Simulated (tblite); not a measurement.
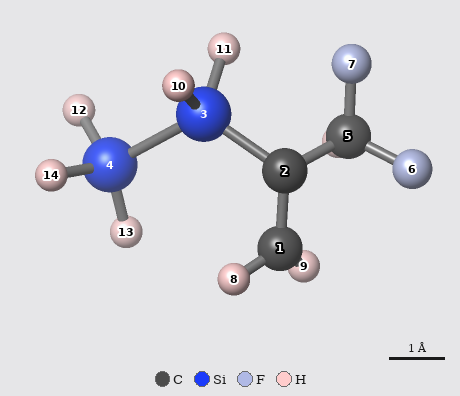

Starting structure of C3H8F2Si2 (charge −1, multiplicity 2). Style: ball-and-stick. Shown face on.

These are results of GFN2-xTB geometry optimisation, gas phase (tblite), not measurements.

```xyz
15

C    -0.9279    1.5587   -0.4191
C    -0.9171    0.4633    0.5559
Si    0.6378   -0.4824    0.7939
Si    2.2869   -0.0704   -0.5991
C    -2.0546   -0.4998    0.2942
F    -3.2636    0.1484    0.3750
F    -2.0213   -1.5122    1.2171
H    -0.1125    2.2798   -0.4015
H    -1.3968    1.3572   -1.3859
H     1.1529   -0.2761    2.1733
H     0.3331   -1.9394    0.7037
H     2.9078   -1.3764   -0.9541
H     1.8956    0.6473   -1.7970
H     3.3625    0.6498    0.1436
H    -1.8871   -0.9397   -0.7219
```

**Where does the relaxation end?**

Over 167 geometry steps the energy falls by 23.4 kcal/mol. H15 moves most after the best rigid fit: 1.61 Å. Largest moves by element: H 1.61 Å, F 1.52 Å, C 0.66 Å, Si 0.25 Å. Among the contacts that change: Si3–Si4 2.198 → 2.283 Å, C1–C2 1.467 → 1.402 Å, C2–C5 1.513 → 1.461 Å, Si3–H10 1.487 → 1.525 Å. Among the angles between lasting bonds that change: Si3–Si4–H14 108.4° → 119.4°, C2–Si3–H10 110.0° → 120.7°, H13–Si4–H14 111.5° → 101.9°. Among other motions, groups turn about Si3–Si4 by about 25°. The run took 1 s on 1 thread of Arm Neoverse V2, on a shared host.

The structure at the end:

```xyz
15

C    -0.8774    1.3897   -0.7093
C    -0.8740    0.1615   -0.0321
Si    0.5968   -0.6500    0.6990
Si    2.4791   -0.0342   -0.4358
C    -2.1897   -0.3714    0.3143
F    -2.5581   -0.2263    1.6677
F    -2.3323   -1.7357    0.1374
H     0.0495    1.8602   -0.9881
H    -1.7846    1.7930   -1.1354
H     0.9580   -0.4333    2.1642
H     0.3831   -2.1258    0.7573
H     3.5666   -1.0252   -0.2670
H     2.4066    0.1020   -1.8988
H     3.1899    1.2071   -0.0485
H    -3.0178    0.0964   -0.2468
```

After the run, drawn alike:

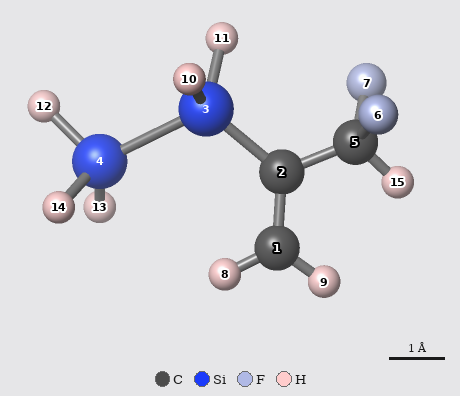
